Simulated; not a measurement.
# Molecular dynamics, with input and output: BHO₂F (charge −1) (part 1 of 3)

BHO₂F, charge −1, computed with UHF/def2-SVP.

It belongs to a series of runs on one base structure; here: dynamics from the start. Figures and captions count atoms from 1; the log counts them from 0 in places.

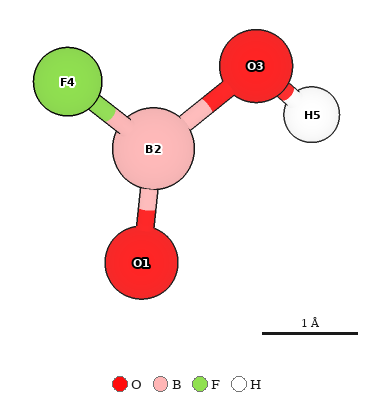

*The input geometry (ball-and-stick view, seen at a tilt; atoms are numbered from 1 in the order of the input).*

Bond lengths as drawn: B–F 1.39 Å, B–O 1.26 to 1.42 Å and H–O 0.94 Å.

**The input**
```yaml
crystal:
  periodic: [false, false, false]
  atoms:
    - { symbol: O, position_ang: [-1.058004, -0.328746, 0.925307] }
    - { symbol: B, position_ang: [-0.390866, 0.03604, -0.082122] }
    - { symbol: O, position_ang: [1.024931, 0.057964, -0.193251] }
    - { symbol: F, position_ang: [-0.918591, 0.490504, -1.286419] }
    - { symbol: H, position_ang: [1.34254, -0.255762, 0.636486] }
total_charge: -1
magnetization:
  spin_polarized: true
basis:
  gaussian: { orbitals: def2-SVP }
hamiltonian:
  xc: hf
md:
  timestep: 0.5
  n_steps: 150
  ensemble: nvt_langevin
  temperature: 300.0
  initial_velocities: maxwell_boltzmann
  seed: 572016
  friction: 0.05
  masses: [{ species: H, mass: 10.0 }]
```

Run on 1 thread of an x86-64 CPU, shared host.

Launch command:
```bash
dft run input.yaml --threads 1 --pin off --max-ram 2048MiB --backend cpu --events-out ev --progress --plain --runs-dir out
```

**What the program printed**
```
Engine: dft, x86_64-unknown-linux-gnu
Functional definition: HF
  exchange = exact_x
  correlation = 0
641 factors; integrals over basis functions are off by at most 2.5e-4 eV
mean field evaluation 1: about -7463.5939 eV, gradient 2.5e1 eV
mean field evaluation 2: about -7463.7481 eV, gradient 2.5e1 eV
mean field evaluation 4: about -7466.3135 eV, gradient 2.1e0 eV
mean field evaluation 8: about -7466.3531 eV, gradient 2.3e-1 eV
mean field -7466.35358599 eV, -274.3834334088 hartree, gradient 4.6e-5 eV, S^2 0.000000; 0 other end points of the search recorded, 0 dependent functions left out
the calculation of the forces begins
reference -7466.35358599 eV, -274.3834334088 hartree; 16, 16 occupied and 45, 45 virtual orbitals, 641 factors
md step     0: t =     0.00 fs  T =   240.0 K  F+E_penalty+E_count = -7466.35358599 eV  E_kin = 0.155112 eV  (41 SCF iters)
these checks for a lower state are left out or cut short: starts, cluster_reference, orbital_swaps, neighbouring_geometries, increment
641 factors; integrals over basis functions are off by at most 2.5e-4 eV
mean field evaluation 16: about -7466.3490 eV, gradient 9.4e-1 eV
mean field -7466.35235336 eV, -274.3833881104 hartree, gradient 6.5e-6 eV, S^2 0.000000; 0 other end points of the search recorded, 0 dependent functions left out
the calculation of the forces begins
reference -7466.35235336 eV, -274.3833881104 hartree; 16, 16 occupied and 45, 45 virtual orbitals, 641 factors
md step     1: t =     0.50 fs  T =   227.4 K  F+E_penalty+E_count = -7466.35235336 eV  E_kin = 0.146944 eV  (43 SCF iters)
[... from here on the SCF iterations and repeated set-up lines of each step are left out, up to the last step ...]
md step     2: t =     1.00 fs  T =   250.8 K  F+E_penalty+E_count = -7466.34884636 eV  E_kin = 0.162079 eV  (43 SCF iters)
md step     3: t =     1.50 fs  T =   236.4 K  F+E_penalty+E_count = -7466.34340887 eV  E_kin = 0.152777 eV  (41 SCF iters)
md step     4: t =     2.00 fs  T =   200.1 K  F+E_penalty+E_count = -7466.33704524 eV  E_kin = 0.129347 eV  (43 SCF iters)
md step     5: t =     2.50 fs  T =   205.4 K  F+E_penalty+E_count = -7466.32996786 eV  E_kin = 0.132719 eV  (43 SCF iters)
md step     6: t =     3.00 fs  T =   186.3 K  F+E_penalty+E_count = -7466.32233756 eV  E_kin = 0.120433 eV  (43 SCF iters)
md step     7: t =     3.50 fs  T =   149.5 K  F+E_penalty+E_count = -7466.31522701 eV  E_kin = 0.096600 eV  (42 SCF iters)
md step     8: t =     4.00 fs  T =   131.2 K  F+E_penalty+E_count = -7466.30891469 eV  E_kin = 0.084800 eV  (43 SCF iters)
md step     9: t =     4.50 fs  T =   162.1 K  F+E_penalty+E_count = -7466.30311966 eV  E_kin = 0.104747 eV  (43 SCF iters)
md step    10: t =     5.00 fs  T =   204.1 K  F+E_penalty+E_count = -7466.29622296 eV  E_kin = 0.131927 eV  (43 SCF iters)
md step    11: t =     5.50 fs  T =   203.1 K  F+E_penalty+E_count = -7466.28872559 eV  E_kin = 0.131264 eV  (43 SCF iters)
md step    12: t =     6.00 fs  T =   156.7 K  F+E_penalty+E_count = -7466.28411112 eV  E_kin = 0.101279 eV  (43 SCF iters)
md step    13: t =     6.50 fs  T =   163.5 K  F+E_penalty+E_count = -7466.28301135 eV  E_kin = 0.105687 eV  (43 SCF iters)
md step    14: t =     7.00 fs  T =   196.7 K  F+E_penalty+E_count = -7466.28417674 eV  E_kin = 0.127117 eV  (43 SCF iters)
md step    15: t =     7.50 fs  T =   183.0 K  F+E_penalty+E_count = -7466.28555615 eV  E_kin = 0.118273 eV  (43 SCF iters)
md step    16: t =     8.00 fs  T =   166.1 K  F+E_penalty+E_count = -7466.28694924 eV  E_kin = 0.107326 eV  (43 SCF iters)
md step    17: t =     8.50 fs  T =   186.3 K  F+E_penalty+E_count = -7466.28845781 eV  E_kin = 0.120375 eV  (43 SCF iters)
md step    18: t =     9.00 fs  T =   135.5 K  F+E_penalty+E_count = -7466.28974162 eV  E_kin = 0.087548 eV  (43 SCF iters)
md step    19: t =     9.50 fs  T =   142.0 K  F+E_penalty+E_count = -7466.29131739 eV  E_kin = 0.091773 eV  (66 SCF iters)
md step    20: t =    10.00 fs  T =    96.3 K  F+E_penalty+E_count = -7466.29205831 eV  E_kin = 0.062259 eV  (43 SCF iters)
md step    21: t =    10.50 fs  T =    89.2 K  F+E_penalty+E_count = -7466.29107758 eV  E_kin = 0.057654 eV  (42 SCF iters)
md step    22: t =    11.00 fs  T =   103.3 K  F+E_penalty+E_count = -7466.28850312 eV  E_kin = 0.066752 eV  (41 SCF iters)
md step    23: t =    11.50 fs  T =   125.0 K  F+E_penalty+E_count = -7466.28607635 eV  E_kin = 0.080776 eV  (43 SCF iters)
md step    24: t =    12.00 fs  T =   159.7 K  F+E_penalty+E_count = -7466.28443614 eV  E_kin = 0.103199 eV  (43 SCF iters)
md step    25: t =    12.50 fs  T =   182.0 K  F+E_penalty+E_count = -7466.28310909 eV  E_kin = 0.117624 eV  (44 SCF iters)
md step    26: t =    13.00 fs  T =   185.7 K  F+E_penalty+E_count = -7466.28176280 eV  E_kin = 0.120039 eV  (43 SCF iters)
md step    27: t =    13.50 fs  T =   186.8 K  F+E_penalty+E_count = -7466.28135690 eV  E_kin = 0.120735 eV  (43 SCF iters)
md step    28: t =    14.00 fs  T =   143.8 K  F+E_penalty+E_count = -7466.28248873 eV  E_kin = 0.092921 eV  (42 SCF iters)
md step    29: t =    14.50 fs  T =   159.9 K  F+E_penalty+E_count = -7466.28419879 eV  E_kin = 0.103363 eV  (44 SCF iters)
md step    30: t =    15.00 fs  T =   145.8 K  F+E_penalty+E_count = -7466.28605723 eV  E_kin = 0.094238 eV  (43 SCF iters)
md step    31: t =    15.50 fs  T =   121.5 K  F+E_penalty+E_count = -7466.28802294 eV  E_kin = 0.078516 eV  (43 SCF iters)
md step    32: t =    16.00 fs  T =    84.0 K  F+E_penalty+E_count = -7466.29076985 eV  E_kin = 0.054301 eV  (43 SCF iters)
md step    33: t =    16.50 fs  T =    84.7 K  F+E_penalty+E_count = -7466.29444922 eV  E_kin = 0.054754 eV  (43 SCF iters)
md step    34: t =    17.00 fs  T =   123.7 K  F+E_penalty+E_count = -7466.29997574 eV  E_kin = 0.079920 eV  (43 SCF iters)
md step    35: t =    17.50 fs  T =   126.9 K  F+E_penalty+E_count = -7466.30587114 eV  E_kin = 0.082041 eV  (43 SCF iters)
md step    36: t =    18.00 fs  T =   165.2 K  F+E_penalty+E_count = -7466.31078062 eV  E_kin = 0.106777 eV  (43 SCF iters)
md step    37: t =    18.50 fs  T =   215.5 K  F+E_penalty+E_count = -7466.31663608 eV  E_kin = 0.139276 eV  (43 SCF iters)
md step    38: t =    19.00 fs  T =   267.0 K  F+E_penalty+E_count = -7466.32288730 eV  E_kin = 0.172540 eV  (44 SCF iters)
md step    39: t =    19.50 fs  T =   329.7 K  F+E_penalty+E_count = -7466.32754674 eV  E_kin = 0.213088 eV  (42 SCF iters)
md step    40: t =    20.00 fs  T =   331.3 K  F+E_penalty+E_count = -7466.32912391 eV  E_kin = 0.214107 eV  (43 SCF iters)
md step    41: t =    20.50 fs  T =   321.4 K  F+E_penalty+E_count = -7466.32649346 eV  E_kin = 0.207727 eV  (42 SCF iters)
md step    42: t =    21.00 fs  T =   311.9 K  F+E_penalty+E_count = -7466.31944888 eV  E_kin = 0.201602 eV  (42 SCF iters)
md step    43: t =    21.50 fs  T =   277.4 K  F+E_penalty+E_count = -7466.30903826 eV  E_kin = 0.179307 eV  (42 SCF iters)
md step    44: t =    22.00 fs  T =   279.1 K  F+E_penalty+E_count = -7466.29744027 eV  E_kin = 0.180378 eV  (42 SCF iters)
md step    45: t =    22.50 fs  T =   277.6 K  F+E_penalty+E_count = -7466.28616838 eV  E_kin = 0.179438 eV  (42 SCF iters)
md step    46: t =    23.00 fs  T =   296.9 K  F+E_penalty+E_count = -7466.27519132 eV  E_kin = 0.191895 eV  (42 SCF iters)
md step    47: t =    23.50 fs  T =   266.0 K  F+E_penalty+E_count = -7466.26674053 eV  E_kin = 0.171907 eV  (43 SCF iters)
md step    48: t =    24.00 fs  T =   269.6 K  F+E_penalty+E_count = -7466.26372727 eV  E_kin = 0.174214 eV  (42 SCF iters)
md step    49: t =    24.50 fs  T =   269.9 K  F+E_penalty+E_count = -7466.26780382 eV  E_kin = 0.174468 eV  (42 SCF iters)
md step    50: t =    25.00 fs  T =   332.0 K  F+E_penalty+E_count = -7466.27684103 eV  E_kin = 0.214584 eV  (64 SCF iters)
md step    51: t =    25.50 fs  T =   352.5 K  F+E_penalty+E_count = -7466.28699980 eV  E_kin = 0.227809 eV  (43 SCF iters)
md step    52: t =    26.00 fs  T =   409.0 K  F+E_penalty+E_count = -7466.29649938 eV  E_kin = 0.264318 eV  (42 SCF iters)
md step    53: t =    26.50 fs  T =   418.9 K  F+E_penalty+E_count = -7466.30500370 eV  E_kin = 0.270757 eV  (42 SCF iters)
md step    54: t =    27.00 fs  T =   416.8 K  F+E_penalty+E_count = -7466.31058077 eV  E_kin = 0.269391 eV  (42 SCF iters)
md step    55: t =    27.50 fs  T =   405.2 K  F+E_penalty+E_count = -7466.31178989 eV  E_kin = 0.261887 eV  (43 SCF iters)
md step    56: t =    28.00 fs  T =   435.3 K  F+E_penalty+E_count = -7466.30940672 eV  E_kin = 0.281317 eV  (43 SCF iters)
md step    57: t =    28.50 fs  T =   382.1 K  F+E_penalty+E_count = -7466.30426889 eV  E_kin = 0.246952 eV  (42 SCF iters)
md step    58: t =    29.00 fs  T =   340.2 K  F+E_penalty+E_count = -7466.29619501 eV  E_kin = 0.219884 eV  (42 SCF iters)
md step    59: t =    29.50 fs  T =   291.7 K  F+E_penalty+E_count = -7466.28536887 eV  E_kin = 0.188546 eV  (44 SCF iters)
md step    60: t =    30.00 fs  T =   288.3 K  F+E_penalty+E_count = -7466.27330804 eV  E_kin = 0.186331 eV  (43 SCF iters)
md step    61: t =    30.50 fs  T =   251.3 K  F+E_penalty+E_count = -7466.26050493 eV  E_kin = 0.162396 eV  (43 SCF iters)
md step    62: t =    31.00 fs  T =   218.3 K  F+E_penalty+E_count = -7466.24847963 eV  E_kin = 0.141067 eV  (44 SCF iters)
md step    63: t =    31.50 fs  T =   195.3 K  F+E_penalty+E_count = -7466.23896136 eV  E_kin = 0.126210 eV  (43 SCF iters)
md step    64: t =    32.00 fs  T =   195.9 K  F+E_penalty+E_count = -7466.23079763 eV  E_kin = 0.126641 eV  (44 SCF iters)
md step    65: t =    32.50 fs  T =   182.5 K  F+E_penalty+E_count = -7466.22347480 eV  E_kin = 0.117942 eV  (44 SCF iters)
md step    66: t =    33.00 fs  T =   175.1 K  F+E_penalty+E_count = -7466.21926878 eV  E_kin = 0.113147 eV  (43 SCF iters)
md step    67: t =    33.50 fs  T =   167.6 K  F+E_penalty+E_count = -7466.21739562 eV  E_kin = 0.108312 eV  (42 SCF iters)
md step    68: t =    34.00 fs  T =   166.5 K  F+E_penalty+E_count = -7466.21612686 eV  E_kin = 0.107620 eV  (44 SCF iters)
md step    69: t =    34.50 fs  T =   115.7 K  F+E_penalty+E_count = -7466.21591408 eV  E_kin = 0.074798 eV  (44 SCF iters)
md step    70: t =    35.00 fs  T =    91.7 K  F+E_penalty+E_count = -7466.21481752 eV  E_kin = 0.059236 eV  (44 SCF iters)
md step    71: t =    35.50 fs  T =    87.8 K  F+E_penalty+E_count = -7466.21360151 eV  E_kin = 0.056745 eV  (43 SCF iters)
md step    72: t =    36.00 fs  T =    83.2 K  F+E_penalty+E_count = -7466.21567595 eV  E_kin = 0.053764 eV  (43 SCF iters)
md step    73: t =    36.50 fs  T =   144.0 K  F+E_penalty+E_count = -7466.22129839 eV  E_kin = 0.093040 eV  (43 SCF iters)
md step    74: t =    37.00 fs  T =   177.1 K  F+E_penalty+E_count = -7466.23105793 eV  E_kin = 0.114469 eV  (43 SCF iters)
md step    75: t =    37.50 fs  T =   192.2 K  F+E_penalty+E_count = -7466.24299572 eV  E_kin = 0.124210 eV  (43 SCF iters)
md step    76: t =    38.00 fs  T =   195.0 K  F+E_penalty+E_count = -7466.25608704 eV  E_kin = 0.126002 eV  (43 SCF iters)
md step    77: t =    38.50 fs  T =   187.0 K  F+E_penalty+E_count = -7466.26967866 eV  E_kin = 0.120879 eV  (44 SCF iters)
md step    78: t =    39.00 fs  T =   192.9 K  F+E_penalty+E_count = -7466.28202810 eV  E_kin = 0.124651 eV  (44 SCF iters)
md step    79: t =    39.50 fs  T =   203.0 K  F+E_penalty+E_count = -7466.29339636 eV  E_kin = 0.131194 eV  (43 SCF iters)
md step    80: t =    40.00 fs  T =   236.1 K  F+E_penalty+E_count = -7466.30298053 eV  E_kin = 0.152584 eV  (67 SCF iters)
md step    81: t =    40.50 fs  T =   240.4 K  F+E_penalty+E_count = -7466.31018143 eV  E_kin = 0.155361 eV  (44 SCF iters)
md step    82: t =    41.00 fs  T =   255.4 K  F+E_penalty+E_count = -7466.31500243 eV  E_kin = 0.165090 eV  (43 SCF iters)
md step    83: t =    41.50 fs  T =   224.1 K  F+E_penalty+E_count = -7466.31792941 eV  E_kin = 0.144825 eV  (43 SCF iters)
md step    84: t =    42.00 fs  T =   212.7 K  F+E_penalty+E_count = -7466.31986318 eV  E_kin = 0.137475 eV  (43 SCF iters)
md step    85: t =    42.50 fs  T =   186.5 K  F+E_penalty+E_count = -7466.32040077 eV  E_kin = 0.120524 eV  (42 SCF iters)
md step    86: t =    43.00 fs  T =   205.3 K  F+E_penalty+E_count = -7466.31797024 eV  E_kin = 0.132702 eV  (43 SCF iters)
md step    87: t =    43.50 fs  T =   219.4 K  F+E_penalty+E_count = -7466.31324731 eV  E_kin = 0.141769 eV  (43 SCF iters)
md step    88: t =    44.00 fs  T =   217.0 K  F+E_penalty+E_count = -7466.30880051 eV  E_kin = 0.140273 eV  (42 SCF iters)
md step    89: t =    44.50 fs  T =   182.4 K  F+E_penalty+E_count = -7466.30431008 eV  E_kin = 0.117873 eV  (42 SCF iters)
md step    90: t =    45.00 fs  T =   240.2 K  F+E_penalty+E_count = -7466.29800523 eV  E_kin = 0.155231 eV  (42 SCF iters)
md step    91: t =    45.50 fs  T =   355.7 K  F+E_penalty+E_count = -7466.28849740 eV  E_kin = 0.229902 eV  (42 SCF iters)
md step    92: t =    46.00 fs  T =   379.3 K  F+E_penalty+E_count = -7466.27624215 eV  E_kin = 0.245169 eV  (42 SCF iters)
md step    93: t =    46.50 fs  T =   297.6 K  F+E_penalty+E_count = -7466.26701460 eV  E_kin = 0.192368 eV  (42 SCF iters)
md step    94: t =    47.00 fs  T =   206.3 K  F+E_penalty+E_count = -7466.26429606 eV  E_kin = 0.133361 eV  (42 SCF iters)
md step    95: t =    47.50 fs  T =   239.4 K  F+E_penalty+E_count = -7466.26599974 eV  E_kin = 0.154737 eV  (43 SCF iters)
md step    96: t =    48.00 fs  T =   287.9 K  F+E_penalty+E_count = -7466.27039792 eV  E_kin = 0.186085 eV  (42 SCF iters)
md step    97: t =    48.50 fs  T =   297.9 K  F+E_penalty+E_count = -7466.27765848 eV  E_kin = 0.192551 eV  (43 SCF iters)
md step    98: t =    49.00 fs  T =   325.7 K  F+E_penalty+E_count = -7466.28711354 eV  E_kin = 0.210470 eV  (42 SCF iters)
md step    99: t =    49.50 fs  T =   378.4 K  F+E_penalty+E_count = -7466.29811913 eV  E_kin = 0.244551 eV  (42 SCF iters)
md step   100: t =    50.00 fs  T =   412.7 K  F+E_penalty+E_count = -7466.30820672 eV  E_kin = 0.266744 eV  (41 SCF iters)
md step   101: t =    50.50 fs  T =   456.1 K  F+E_penalty+E_count = -7466.31451447 eV  E_kin = 0.294747 eV  (42 SCF iters)
md step   102: t =    51.00 fs  T =   457.0 K  F+E_penalty+E_count = -7466.31554872 eV  E_kin = 0.295340 eV  (42 SCF iters)
md step   103: t =    51.50 fs  T =   441.7 K  F+E_penalty+E_count = -7466.31032929 eV  E_kin = 0.285483 eV  (42 SCF iters)
md step   104: t =    52.00 fs  T =   451.8 K  F+E_penalty+E_count = -7466.29965438 eV  E_kin = 0.292005 eV  (43 SCF iters)
md step   105: t =    52.50 fs  T =   437.1 K  F+E_penalty+E_count = -7466.28433626 eV  E_kin = 0.282515 eV  (43 SCF iters)
md step   106: t =    53.00 fs  T =   459.3 K  F+E_penalty+E_count = -7466.26588429 eV  E_kin = 0.296837 eV  (43 SCF iters)
md step   107: t =    53.50 fs  T =   443.0 K  F+E_penalty+E_count = -7466.24632433 eV  E_kin = 0.286300 eV  (42 SCF iters)
md step   108: t =    54.00 fs  T =   360.7 K  F+E_penalty+E_count = -7466.22734305 eV  E_kin = 0.233091 eV  (43 SCF iters)
md step   109: t =    54.50 fs  T =   313.5 K  F+E_penalty+E_count = -7466.20891544 eV  E_kin = 0.202611 eV  (42 SCF iters)
md step   110: t =    55.00 fs  T =   274.6 K  F+E_penalty+E_count = -7466.19255382 eV  E_kin = 0.177443 eV  (44 SCF iters)
md step   111: t =    55.50 fs  T =   219.0 K  F+E_penalty+E_count = -7466.17888806 eV  E_kin = 0.141515 eV  (44 SCF iters)
md step   112: t =    56.00 fs  T =   176.6 K  F+E_penalty+E_count = -7466.16894609 eV  E_kin = 0.114141 eV  (67 SCF iters)
md step   113: t =    56.50 fs  T =   210.2 K  F+E_penalty+E_count = -7466.16591285 eV  E_kin = 0.135855 eV  (44 SCF iters)
md step   114: t =    57.00 fs  T =   184.4 K  F+E_penalty+E_count = -7466.16690126 eV  E_kin = 0.119189 eV  (44 SCF iters)
md step   115: t =    57.50 fs  T =   147.1 K  F+E_penalty+E_count = -7466.17071929 eV  E_kin = 0.095073 eV  (43 SCF iters)
md step   116: t =    58.00 fs  T =   148.8 K  F+E_penalty+E_count = -7466.17867260 eV  E_kin = 0.096178 eV  (42 SCF iters)
md step   117: t =    58.50 fs  T =   188.6 K  F+E_penalty+E_count = -7466.18970846 eV  E_kin = 0.121867 eV  (42 SCF iters)
md step   118: t =    59.00 fs  T =   202.9 K  F+E_penalty+E_count = -7466.20391750 eV  E_kin = 0.131128 eV  (41 SCF iters)
md step   119: t =    59.50 fs  T =   240.9 K  F+E_penalty+E_count = -7466.22085170 eV  E_kin = 0.155692 eV  (44 SCF iters)
md step   120: t =    60.00 fs  T =   330.0 K  F+E_penalty+E_count = -7466.23863764 eV  E_kin = 0.213256 eV  (43 SCF iters)
md step   121: t =    60.50 fs  T =   310.7 K  F+E_penalty+E_count = -7466.25626258 eV  E_kin = 0.200823 eV  (43 SCF iters)
md step   122: t =    61.00 fs  T =   371.2 K  F+E_penalty+E_count = -7466.27466754 eV  E_kin = 0.239932 eV  (43 SCF iters)
md step   123: t =    61.50 fs  T =   390.7 K  F+E_penalty+E_count = -7466.29065757 eV  E_kin = 0.252508 eV  (43 SCF iters)
md step   124: t =    62.00 fs  T =   425.5 K  F+E_penalty+E_count = -7466.30198725 eV  E_kin = 0.274991 eV  (43 SCF iters)
md step   125: t =    62.50 fs  T =   362.7 K  F+E_penalty+E_count = -7466.30749970 eV  E_kin = 0.234428 eV  (43 SCF iters)
md step   126: t =    63.00 fs  T =   340.1 K  F+E_penalty+E_count = -7466.30767716 eV  E_kin = 0.219819 eV  (43 SCF iters)
md step   127: t =    63.50 fs  T =   353.3 K  F+E_penalty+E_count = -7466.30425720 eV  E_kin = 0.228332 eV  (42 SCF iters)
md step   128: t =    64.00 fs  T =   369.6 K  F+E_penalty+E_count = -7466.29675649 eV  E_kin = 0.238904 eV  (43 SCF iters)
md step   129: t =    64.50 fs  T =   356.0 K  F+E_penalty+E_count = -7466.28355752 eV  E_kin = 0.230100 eV  (42 SCF iters)
md step   130: t =    65.00 fs  T =   286.6 K  F+E_penalty+E_count = -7466.26553240 eV  E_kin = 0.185244 eV  (41 SCF iters)
md step   131: t =    65.50 fs  T =   247.2 K  F+E_penalty+E_count = -7466.24899642 eV  E_kin = 0.159768 eV  (42 SCF iters)
md step   132: t =    66.00 fs  T =   286.9 K  F+E_penalty+E_count = -7466.23686824 eV  E_kin = 0.185453 eV  (42 SCF iters)
md step   133: t =    66.50 fs  T =   257.8 K  F+E_penalty+E_count = -7466.22904910 eV  E_kin = 0.166604 eV  (42 SCF iters)
md step   134: t =    67.00 fs  T =   302.2 K  F+E_penalty+E_count = -7466.22665320 eV  E_kin = 0.195319 eV  (42 SCF iters)
md step   135: t =    67.50 fs  T =   273.2 K  F+E_penalty+E_count = -7466.23022819 eV  E_kin = 0.176552 eV  (43 SCF iters)
md step   136: t =    68.00 fs  T =   291.3 K  F+E_penalty+E_count = -7466.24158376 eV  E_kin = 0.188278 eV  (42 SCF iters)
md step   137: t =    68.50 fs  T =   350.3 K  F+E_penalty+E_count = -7466.25683487 eV  E_kin = 0.226375 eV  (43 SCF iters)
md step   138: t =    69.00 fs  T =   368.7 K  F+E_penalty+E_count = -7466.27153289 eV  E_kin = 0.238297 eV  (42 SCF iters)
md step   139: t =    69.50 fs  T =   413.4 K  F+E_penalty+E_count = -7466.28291853 eV  E_kin = 0.267200 eV  (42 SCF iters)
md step   140: t =    70.00 fs  T =   482.6 K  F+E_penalty+E_count = -7466.29039433 eV  E_kin = 0.311911 eV  (42 SCF iters)
md step   141: t =    70.50 fs  T =   515.2 K  F+E_penalty+E_count = -7466.29204466 eV  E_kin = 0.332991 eV  (42 SCF iters)
md step   142: t =    71.00 fs  T =   398.6 K  F+E_penalty+E_count = -7466.28633416 eV  E_kin = 0.257629 eV  (42 SCF iters)
md step   143: t =    71.50 fs  T =   446.6 K  F+E_penalty+E_count = -7466.27429642 eV  E_kin = 0.288627 eV  (43 SCF iters)
md step   144: t =    72.00 fs  T =   376.4 K  F+E_penalty+E_count = -7466.25703163 eV  E_kin = 0.243261 eV  (65 SCF iters)
md step   145: t =    72.50 fs  T =   281.5 K  F+E_penalty+E_count = -7466.23722312 eV  E_kin = 0.181949 eV  (43 SCF iters)
md step   146: t =    73.00 fs  T =   230.1 K  F+E_penalty+E_count = -7466.21652167 eV  E_kin = 0.148718 eV  (42 SCF iters)
md step   147: t =    73.50 fs  T =   230.5 K  F+E_penalty+E_count = -7466.19567694 eV  E_kin = 0.148984 eV  (42 SCF iters)
md step   148: t =    74.00 fs  T =   207.0 K  F+E_penalty+E_count = -7466.17716821 eV  E_kin = 0.133798 eV  (42 SCF iters)
```

Timing: the run behind this (5 atoms in its input) took 2.1 min of wall time on one thread (processor not recorded). The program was a development build.
